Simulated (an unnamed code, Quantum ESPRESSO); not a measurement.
**Quantum ESPRESSO and the unnamed code on the carriers of KScS2 (invented, CuAu-ordered zincblende type)**

Wanted: the same band-edge quantities of KScS2 (invented, CuAu-ordered zincblende type) from two programs at one cell.

Calculated with Quantum ESPRESSO 7.5 and the unnamed code; DFT PBE, scalar-relativistic, plane waves, GBRV ultrasoft pseudopotentials, in the first sound run; inputs show where later runs differ.

### 1. Starting point

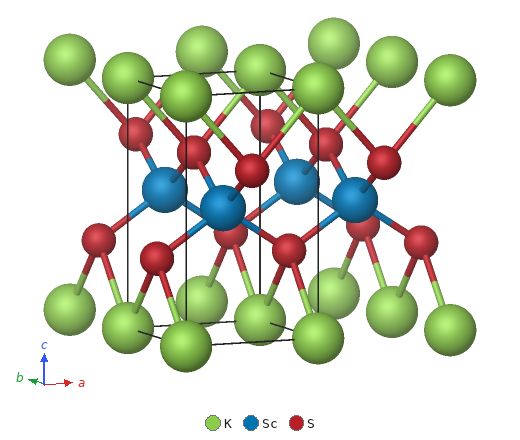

The starting structure, seen slightly off an axis (potassium green, scandium blue, sulfur red). 2×2×1 cells are drawn. Some periodic images of atoms are drawn too.

Coordinates:

```cif
data_structure
_symmetry_space_group_name_H-M 'P-4m2'
_symmetry_Int_Tables_number 115
_cell_length_a 4.1337
_cell_length_b 4.1337
_cell_length_c 7.2291
_cell_angle_alpha 90.000
_cell_angle_beta 90.000
_cell_angle_gamma 90.000
_cell_volume 123.53
loop_
_atom_site_label
_atom_site_type_symbol
_atom_site_symmetry_multiplicity
_atom_site_Wyckoff_symbol
_atom_site_fract_x
_atom_site_fract_y
_atom_site_fract_z
_atom_site_occupancy
K1 K 1 a 0.00000 0.00000 0.00000 1
Sc1 Sc 1 c 0.50000 0.50000 0.50000 1
S1 S 2 g 0.00000 0.50000 0.31399 1
```

### 2. Ground state, Quantum ESPRESSO

The self-consistent density of the unstrained cell, on which its band runs build.

Input file scf.in:

```
 &control
    calculation='scf',
    prefix='x',
    outdir='./tmp',
    pseudo_dir='./pseudo',
    tprnfor=.true.,
    tstress=.true.,
 /
 &system
    ibrav=0,
    nat=4,
    ntyp=3,
    ecutwfc=40.0,
    ecutrho=240.0,
    occupations='fixed',
    nbnd=18,
 /
 &electrons
    conv_thr=1.0d-12,
    mixing_beta=0.7,
    electron_maxstep=100,
 /
ATOMIC_SPECIES
 K      39.0983  K.upf
 Sc     44.9559  Sc.upf
 S      32.0600  S.upf
CELL_PARAMETERS angstrom
     4.133675339    0.000000000    0.000000000
     0.000000000    4.133675339    0.000000000
     0.000000000    0.000000000    7.229080863
ATOMIC_POSITIONS crystal
 K      0.000000000   0.000000000   0.000000000
 Sc     0.500000000   0.500000000   0.500000000
 S      0.000000000   0.500000000   0.313991545
 S      0.500000000   0.000000000   0.686008455
K_POINTS automatic
 6 6 4 0 0 0
```

Launch:

```console
$ OMP_NUM_THREADS=1 mpirun -n 4 pw.x -nk 4 -in scf.in > scf.out
```

Output:

```text
Program PWSCF v.7.5

     This program is part of the open-source Quantum ESPRESSO suite
     for quantum simulation of materials; please cite
         "P. Giannozzi et al., J. Phys.:Condens. Matter 21 395502 (2009);
         "P. Giannozzi et al., J. Phys.:Condens. Matter 29 465901 (2017);
         "P. Giannozzi et al., J. Chem. Phys. 152 154105 (2020);
     in publications or presentations arising from this work. More details at

     Message from routine setup:
     using ibrav=0 with symmetry is DISCOURAGED, use correct ibrav instead

     G-vector sticks info
     --------------------
     sticks:   dense  smooth     PW     G-vecs:    dense   smooth      PW
     Sum        1177     777    241                52347    28527    4767

     Using Slab Decomposition

     bravais-lattice index     =            0
     lattice parameter (alat)  =       7.8115  a.u.
     unit-cell volume          =     833.5898 (a.u.)^3
     number of atoms/cell      =            4
     number of atomic types    =            3
     number of electrons       =        32.00
     number of Kohn-Sham states=           18
     kinetic-energy cutoff     =      40.0000  Ry
     charge density cutoff     =     240.0000  Ry
     scf convergence threshold =      1.0E-12
     mixing beta               =       0.7000
     number of iterations used =            8  plain     mixing
     Exchange-correlation=  SLA  PW   PBX  PBC
                           (   1   4   3   4   0   0   0)

     celldm(1)=   7.811514  celldm(2)=   0.000000  celldm(3)=   0.000000
     celldm(4)=   0.000000  celldm(5)=   0.000000  celldm(6)=   0.000000

     crystal axes: (cart. coord. in units of alat)
               a(1) = (   1.000000   0.000000   0.000000 )
               a(2) = (   0.000000   1.000000   0.000000 )
               a(3) = (   0.000000   0.000000   1.748826 )

     reciprocal axes: (cart. coord. in units 2 pi/alat)
               b(1) = (  1.000000  0.000000  0.000000 )
               b(2) = (  0.000000  1.000000  0.000000 )
               b(3) = (  0.000000  0.000000  0.571812 )

     PseudoPot. # 1 for K  read from file:
     ./pseudo/K.upf
     Pseudo is Ultrasoft + core correction, Zval =  9.0
     Using radial grid of  841 points,  6 beta functions with:
                l(1) =   0
                l(2) =   0
                l(3) =   1
                l(4) =   1
                l(5) =   2
                l(6) =   2
     Q(r) pseudized with  6 coefficients,  rinner =    1.500   1.500   1.500
                                                       1.500   1.500

     PseudoPot. # 2 for Sc read from file:
     ./pseudo/Sc.upf
     Pseudo is Ultrasoft + core correction, Zval = 11.0
     Using radial grid of  849 points,  6 beta functions with:
                l(1) =   0
                l(2) =   0
                l(3) =   1
                l(4) =   1
                l(5) =   2
                l(6) =   2
     Q(r) pseudized with  6 coefficients,  rinner =    1.200   1.200   1.200
                                                       1.200   1.200

     PseudoPot. # 3 for S  read from file:
     ./pseudo/S.upf
     Pseudo is Ultrasoft + core correction, Zval =  6.0
     Using radial grid of  907 points,  6 beta functions with:
                l(1) =   0
                l(2) =   0
                l(3) =   1
                l(4) =   1
                l(5) =   2
                l(6) =   2
     Q(r) pseudized with  8 coefficients,  rinner =    1.300   1.300   1.300
                                                       1.300   1.300

     atomic species   valence    mass     pseudopotential
     K                 9.00    39.09830     K ( 1.00)
     Sc               11.00    44.95590     Sc( 1.00)
     S                 6.00    32.06000     S ( 1.00)

      8 Sym. Ops. (no inversion) found

   Cartesian axes

     site n.     atom                  positions (alat units)
         1        K      tau(   1) = (   0.0000000   0.0000000   0.0000000  )
         2        Sc     tau(   2) = (   0.5000000   0.5000000   0.8744132  )
         3        S      tau(   3) = (   0.0000000   0.5000000   0.5491167  )
         4        S      tau(   4) = (   0.5000000   0.0000000   1.1997097  )

     number of k points=    30
                       cart. coord. in units 2pi/alat
        k(    1) = (   0.0000000   0.0000000   0.0000000), wk =   0.0138889
        k(    2) = (   0.0000000   0.0000000   0.1429530), wk =   0.0277778
        k(    3) = (   0.0000000   0.0000000  -0.2859060), wk =   0.0138889
        k(    4) = (   0.0000000   0.1666667   0.0000000), wk =   0.0555556
        k(    5) = (   0.0000000   0.1666667   0.1429530), wk =   0.1111111
        k(    6) = (   0.0000000   0.1666667  -0.2859060), wk =   0.0555556
        k(    7) = (   0.0000000   0.3333333   0.0000000), wk =   0.0555556
        k(    8) = (   0.0000000   0.3333333   0.1429530), wk =   0.1111111
        k(    9) = (   0.0000000   0.3333333  -0.2859060), wk =   0.0555556
        k(   10) = (   0.0000000  -0.5000000   0.0000000), wk =   0.0277778
        k(   11) = (   0.0000000  -0.5000000   0.1429530), wk =   0.0555556
        k(   12) = (   0.0000000  -0.5000000  -0.2859060), wk =   0.0277778
        k(   13) = (   0.1666667   0.1666667   0.0000000), wk =   0.0555556
        k(   14) = (   0.1666667   0.1666667   0.1429530), wk =   0.1111111
        k(   15) = (   0.1666667   0.1666667  -0.2859060), wk =   0.0555556
        k(   16) = (   0.1666667   0.3333333   0.0000000), wk =   0.1111111
[...]
k(   23) = (   0.3333333   0.3333333   0.1429530), wk =   0.1111111
        k(   24) = (   0.3333333   0.3333333  -0.2859060), wk =   0.0555556
        k(   25) = (   0.3333333  -0.5000000   0.0000000), wk =   0.0555556
        k(   26) = (   0.3333333  -0.5000000   0.1429530), wk =   0.1111111
        k(   27) = (   0.3333333  -0.5000000  -0.2859060), wk =   0.0555556
        k(   28) = (  -0.5000000  -0.5000000   0.0000000), wk =   0.0138889
        k(   29) = (  -0.5000000  -0.5000000   0.1429530), wk =   0.0277778
        k(   30) = (  -0.5000000  -0.5000000  -0.2859060), wk =   0.0138889

     Dense  grid:    52347 G-vectors     FFT dimensions: (  40,  40,  72)

     Smooth grid:    28527 G-vectors     FFT dimensions: (  32,  32,  60)

     Check: negative core charge=   -0.000002

     Initial potential from superposition of free atoms

     starting charge      31.4941, renormalised to      32.0000
     Starting wfcs are   29 randomized atomic wfcs

     per-process dynamical memory:    47.4 Mb

     Self-consistent Calculation

     iteration #  1     ecut=    40.00 Ry     beta= 0.70
[...]
iteration # 12     ecut=    40.00 Ry     beta= 0.70
     Davidson diagonalization with overlap
     ethr =  3.73E-08,  avg # of iterations =  4.4

     total energy              =    -199.96595882 Ry
     estimated scf accuracy    <       0.00000265 Ry

     iteration # 13     ecut=    40.00 Ry     beta= 0.70
     Davidson diagonalization with overlap
     ethr =  8.28E-09,  avg # of iterations =  5.1

     total energy              =    -199.96596022 Ry
     estimated scf accuracy    <       0.00000064 Ry

     iteration # 14     ecut=    40.00 Ry     beta= 0.70
     Davidson diagonalization with overlap
     ethr =  2.01E-09,  avg # of iterations =  2.0

     total energy              =    -199.96596020 Ry
     estimated scf accuracy    <       0.00000022 Ry

     iteration # 15     ecut=    40.00 Ry     beta= 0.70
     Davidson diagonalization with overlap
     ethr =  6.92E-10,  avg # of iterations =  4.8

     total energy              =    -199.96596025 Ry
     estimated scf accuracy    <          3.8E-09 Ry

     iteration # 16     ecut=    40.00 Ry     beta= 0.70
     Davidson diagonalization with overlap
     ethr =  1.17E-11,  avg # of iterations = 10.5

     total energy              =    -199.96596027 Ry
     estimated scf accuracy    <          5.4E-10 Ry

     iteration # 17     ecut=    40.00 Ry     beta= 0.70
     Davidson diagonalization with overlap
     ethr =  1.68E-12,  avg # of iterations =  5.7

     total energy              =    -199.96596027 Ry
     estimated scf accuracy    <          1.9E-09 Ry

     iteration # 18     ecut=    40.00 Ry     beta= 0.70
     Davidson diagonalization with overlap
     ethr =  1.68E-12,  avg # of iterations =  5.7

     total energy              =    -199.96596027 Ry
     estimated scf accuracy    <          3.0E-12 Ry

     iteration # 19     ecut=    40.00 Ry     beta= 0.70
     Davidson diagonalization with overlap
     ethr =  1.00E-13,  avg # of iterations =  5.6

     End of self-consistent calculation

          k = 0.0000 0.0000 0.0000 (  3579 PWs)   bands (ev):

   -45.6232 -26.0678 -24.3217 -24.2069 -24.2069  -9.6379  -9.5695  -9.5695
    -7.9347  -7.3150   0.8916   1.5410   1.5410   1.6503   2.8471   2.8471
     6.0820   6.2364

          k = 0.0000 0.0000 0.1430 (  3532 PWs)   bands (ev):

   -45.6232 -26.0678 -24.3216 -24.2068 -24.2068  -9.6499  -9.5690  -9.5690
    -7.8502  -7.3899   0.9800   1.5133   1.5447   1.5447   2.8378   2.8378
     6.0022   6.3795

          k = 0.0000 0.0000-0.2859 (  3556 PWs)   bands (ev):

   -45.6232 -26.0678 -24.3216 -24.2068 -24.2068  -9.6628  -9.5691  -9.5691
    -7.7181  -7.5130   1.1808   1.2661   1.5484   1.5484   2.8285   2.8285
     5.9599   6.5151

          k = 0.0000 0.1667 0.0000 (  3544 PWs)   bands (ev):

   -45.6230 -26.0658 -24.3206 -24.2143 -24.2064  -9.6439  -9.5934  -9.5660
    -7.8546  -7.3202   1.0012   1.3463   1.5684   1.6945   2.5147   2.8239
     6.0410   6.2903

          k = 0.0000 0.1667 0.1430 (  3551 PWs)   bands (ev):

   -45.6230 -26.0658 -24.3206 -24.2144 -24.2064  -9.6507  -9.5957  -9.5663
    -7.7834  -7.3844   1.0554   1.3402   1.5709   1.5892   2.5520   2.8159
     6.0010   6.2941

          k = 0.0000 0.1667-0.2859 (  3550 PWs)   bands (ev):

   -45.6230 -26.0658 -24.3206 -24.2144 -24.2064  -9.6579  -9.5974  -9.5662
    -7.6730  -7.4881   1.1406   1.3169   1.4772   1.5734   2.5822   2.8079
     5.9729   6.2980

          k = 0.0000 0.3333 0.0000 (  3556 PWs)   bands (ev):

   -45.6224 -26.0618 -24.3183 -24.2296 -24.2057  -9.7176  -9.5765  -9.5603
    -7.6693  -7.3561   0.8685   1.3919   1.6114   1.6245   2.1546   2.7767
     5.9018   6.4643

          k = 0.0000 0.3333 0.1430 (  3562 PWs)   bands (ev):

   -45.6224 -26.0618 -24.3183 -24.2296 -24.2057  -9.7174  -9.5796  -9.5603
    -7.6321  -7.3911   0.8693   1.3650   1.5402   1.6245   2.2785   2.7708
     5.9146   6.4793

          k = 0.0000 0.3333-0.2859 (  3560 PWs)   bands (ev):

[...]
5.9257   6.4946

          k = 0.0000-0.5000 0.0000 (  3572 PWs)   bands (ev):

[...]
5.9657   6.6193

          k = 0.0000-0.5000 0.1430 (  3562 PWs)   bands (ev):

[...]
5.9851   6.6721

          k = 0.0000-0.5000-0.2859 (  3572 PWs)   bands (ev):

[...]
6.0044   6.6652

          k = 0.1667 0.1667 0.0000 (  3551 PWs)   bands (ev):

[...]
5.9794   6.3244

          k = 0.1667 0.1667 0.1430 (  3549 PWs)   bands (ev):

[...]
k = 0.1667 0.1667-0.2859 (  3562 PWs)   bands (ev):

[...]
k = 0.1667 0.3333 0.0000 (  3561 PWs)   bands (ev):

[...]
k = 0.1667 0.3333 0.1430 (  3557 PWs)   bands (ev):

[...]
k = 0.1667 0.3333-0.2859 (  3556 PWs)   bands (ev):

[...]
k = 0.1667-0.5000 0.0000 (  3564 PWs)   bands (ev):

[...]
k = 0.1667-0.5000 0.1430 (  3570 PWs)   bands (ev):

[...]
k = 0.1667-0.5000-0.2859 (  3576 PWs)   bands (ev):

[...]
k = 0.3333 0.3333 0.0000 (  3571 PWs)   bands (ev):

[...]
k = 0.3333 0.3333 0.1430 (  3565 PWs)   bands (ev):

[...]
5.6519   5.8603

          k = 0.3333 0.3333-0.2859 (  3570 PWs)   bands (ev):

[...]
5.6818   5.8445

          k = 0.3333-0.5000 0.0000 (  3578 PWs)   bands (ev):

[...]
5.6418   5.6740

          k = 0.3333-0.5000 0.1430 (  3572 PWs)   bands (ev):

[...]
5.6388   5.6864

          k = 0.3333-0.5000-0.2859 (  3556 PWs)   bands (ev):

   -45.6214 -26.0541 -24.3137 -24.2359 -24.2278  -9.7399  -9.6951  -9.5028
    -7.3840  -7.3570   0.7546   1.3144   1.4233   2.0062   2.1280   2.5028
     5.6363   5.6964

          k =-0.5000-0.5000 0.0000 (  3568 PWs)   bands (ev):

   -45.6211 -26.0521 -24.3125 -24.2354 -24.2354  -9.7345  -9.7345  -9.4873
    -7.3346  -7.3346   0.6347   1.0625   1.5074   2.1975   2.1975   2.6994
     5.4927   5.4927

          k =-0.5000-0.5000 0.1430 (  3556 PWs)   bands (ev):

   -45.6211 -26.0521 -24.3125 -24.2354 -24.2354  -9.7343  -9.7343  -9.4875
    -7.3349  -7.3349   0.6726   1.1426   1.4586   2.2027   2.2027   2.5530
     5.4866   5.4866

          k =-0.5000-0.5000-0.2859 (  3536 PWs)   bands (ev):

   -45.6211 -26.0521 -24.3125 -24.2354 -24.2354  -9.7341  -9.7341  -9.4872
    -7.3353  -7.3353   0.7157   1.2394   1.4046   2.2080   2.2080   2.3936
     5.4805   5.4805

     highest occupied, lowest unoccupied level (ev):     2.8471    5.4805

!    total energy              =    -199.96596027 Ry
     estimated scf accuracy    <          3.7E-13 Ry

     The total energy is the sum of the following terms:
     one-electron contribution =     -99.46829926 Ry
     hartree contribution      =      56.62459024 Ry
     xc contribution           =     -39.38817507 Ry
     ewald contribution        =    -117.73407619 Ry

     convergence has been achieved in  19 iterations

     Forces acting on atoms (cartesian axes, Ry/au):

     atom    1 type  1   force =     0.00000000    0.00000000    0.00000000
     atom    2 type  2   force =     0.00000000    0.00000000    0.00000000
     atom    3 type  3   force =     0.00000000    0.00000000   -0.00003016
     atom    4 type  3   force =     0.00000000    0.00000000    0.00003016

     Total force =     0.000043     Total SCF correction =     0.000001

     Computing stress (Cartesian axis) and pressure

          total   stress  (Ry/bohr**3)                   (kbar)     P=       -1.28
  -0.00001808   0.00000000   0.00000000           -2.66        0.00        0.00
   0.00000000  -0.00001808   0.00000000            0.00       -2.66        0.00
   0.00000000   0.00000000   0.00001015            0.00        0.00        1.49

     Writing all to output data dir ./tmp/x.save/ :
     XML data file, charge density, pseudopotentials, collected wavefunctions

   JOB DONE.
```

It took 22 s on 4 MPI ranks of Arm Neoverse V2, shared host; peak memory 0.12 GiB; 89 s of CPU time.

This step gave:

| Property | Result |
| --- | --- |
| free energy | -2720.6755 eV |
| energy per atom | -680.1689 eV |
| volume per atom | 30.88 Å³ |
| pressure | -0.1277 GPa |
| gap on the ground-state mesh | 2.633 eV |

At this level the gap is 2.63 eV on the k-mesh of the self-consistent run, which can miss the band edges.

(Part 1 of 6 ends here.)

[Launcher and loader lines and one remark on files are left out of these logs.]

[Logs are printed without paths, hosts, clocks, repeated set-up lines and the standing remarks that a program may print on its own settings, such as how far it seeks lower states.]

[Hosts, paths, dates, database ids (printed as entryN), source tags and the programs' standing remarks are cut or masked in the printed files.]
